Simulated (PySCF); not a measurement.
**Cu(CO)(NCS) (C2CuNOS): what the electrons do**

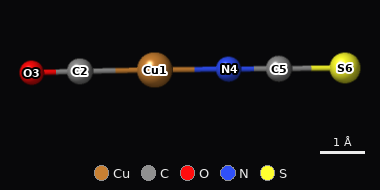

The molecule, with its atoms numbered as below. No frequency check shows the geometry to be a minimum.

Coordinates in Å:

```
Cu1      0.9414   -0.0080    0.0000
C2       2.7040    0.0013    0.0000
O3       3.8418    0.0173    0.0000
N4      -0.7994   -0.0029    0.0000
C5      -1.9869    0.0025    0.0000
S6      -3.5464    0.0057    0.0000
```

## 1. Bonding charge

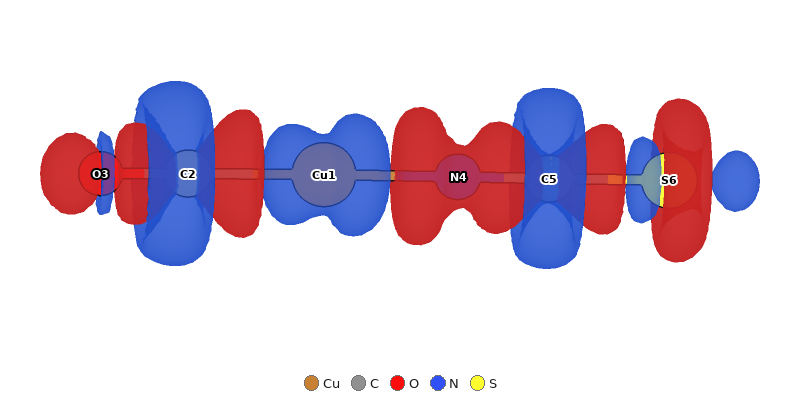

Deformation density (molecule less spherical, spin-averaged free atoms at the same positions), surfaces at ±0.04 e/Å³; red: gain, blue: loss.

Level of theory: B3LYP/def2-SVPD (PySCF), at a geometry from GFN2-xTB. This is a single-reference result, which may miss multireference character in this system.

How much density has each bond gained at its critical point, relative to the free atoms?

Answer. C2–O3: +0.82 e/Å³ at the bond critical point (bond length 1.14 Å). N4–C5: +0.78 e/Å³ at the bond critical point (bond length 1.19 Å). Cu1–C2: +0.09 e/Å³ at the bond critical point (bond length 1.76 Å); up to 0.6 Å beside the axis the gain reaches +0.46 e/Å³. C5–S6: +0.01 e/Å³ at the bond critical point (bond length 1.56 Å); up to 0.6 Å beside the axis the gain reaches +0.57 e/Å³. Cu1–N4: −0.01 e/Å³ at the bond critical point (bond length 1.74 Å); up to 0.6 Å beside the axis the gain reaches +0.28 e/Å³. In all, 1.5 electrons gather in the regions of gain relative to the promolecule. A small or negative value marks a very polar bond, one between electron-rich atoms, whose free-atom densities already overlap strongly, a long bond to a heavier atom, or a closed-shell contact such as a hydrogen bond.

## 2. Bond critical points

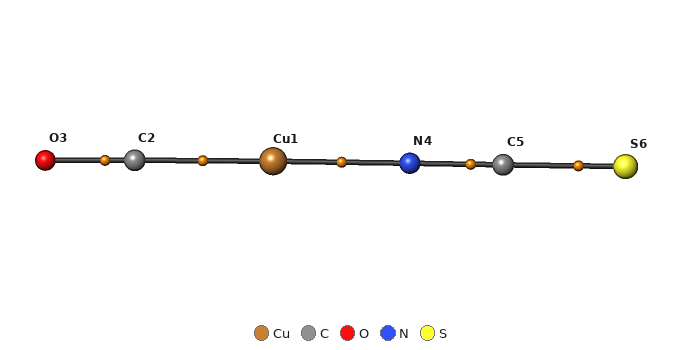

Molecular graph of the electron density (QTAIM): bond paths, bond critical points (orange), ring points (yellow, if any); weak paths are dashed.

How many critical points of each kind are there, and does the count close?

Answer. 6 nuclei, 5 bond, 0 ring and 0 cage critical points: 6 − 5 + 0 − 0 = 1, as the Poincaré–Hopf relation requires.

What does the calculation give at each kind of bond critical point?

Answer.
```
  bond  length (Å)  ρ (a.u.)  ∇²ρ (a.u.)     ε  H (a.u.)
 C2–O3       1.138     0.479       +1.06  0.00    −0.856
 N4–C5       1.188     0.440       −0.46  0.00    −0.828
 C5–S6       1.560     0.233       +0.75  0.00    −0.250
Cu1–N4       1.741     0.149       +0.83  0.00    −0.050
Cu1–C2       1.763     0.146       +0.62  0.00    −0.055
```

What kind of interaction is Cu1–N4?

Answer. Polar or intermediate (positive Laplacian, negative energy density H): ρ = 0.149, ∇²ρ = +0.83, H = −0.050 a.u.

## 3. Local ionisation energy

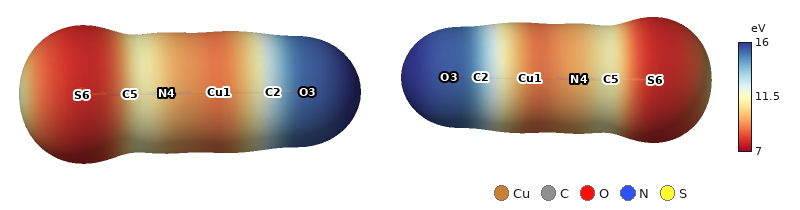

Average local ionisation energy on the surface of electron density 0.001 a.u. (back view left, front view right).

Locate the minima of the map.

Answer. The lowest value is 7.7 eV, off the molecular plane, over S6 (2.3 Å), and at like points elsewhere. Further minima include 9.0 eV, 2.0 Å from Cu1. For comparison, the highest occupied orbital lies at −6.5 eV.

Time and hardware: the PySCF run behind this (6 atoms in its input) took 32 s of wall time on one thread of Arm Neoverse V1. The host was shared, so the time is rough.
